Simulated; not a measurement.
# Relaxation around Ti on the In site in InP

Ti on the In site in InP, a crystal with space group F4̄3m: charge state −1, in a supercell of 54 atoms. The atoms were relaxed with r²SCAN.

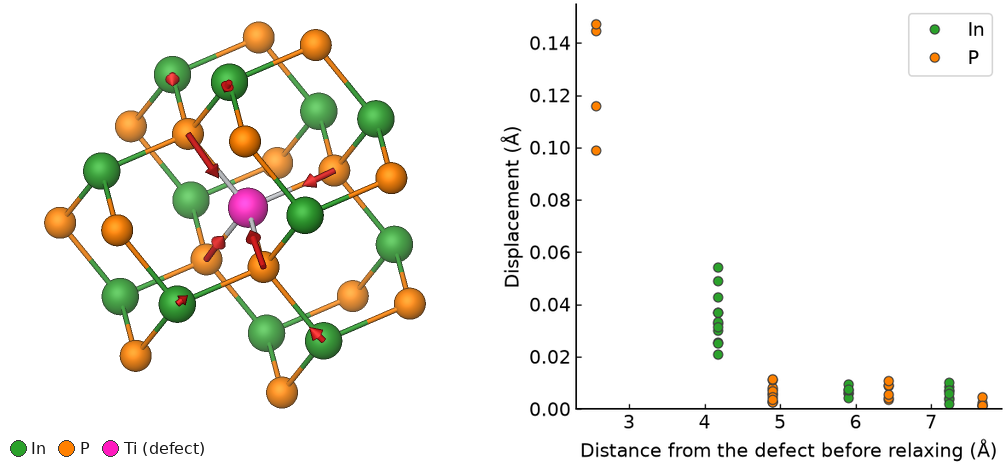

Left: the surroundings of the defect before relaxing, with arrows 10 times as long as the displacements. Right: how far each other atom moves.

The nearest neighbours of the Ti atom are four P. Their distance from it shrinks from 2.56 to 2.43 Å on average. The largest displacement of another atom is 0.15 Å; beyond 6.3 Å, half the shortest distance between a defect and its periodic image, no atom moves by more than 0.02 Å.

Cost of the run (relaxation of atoms, r2SCAN, TiIn26P27, 54 atoms, charge -1, k-mesh 2×2×2, cutoff 500 eV): 19 min of wall time on 4 threads of Arm Neoverse V2, shared host.
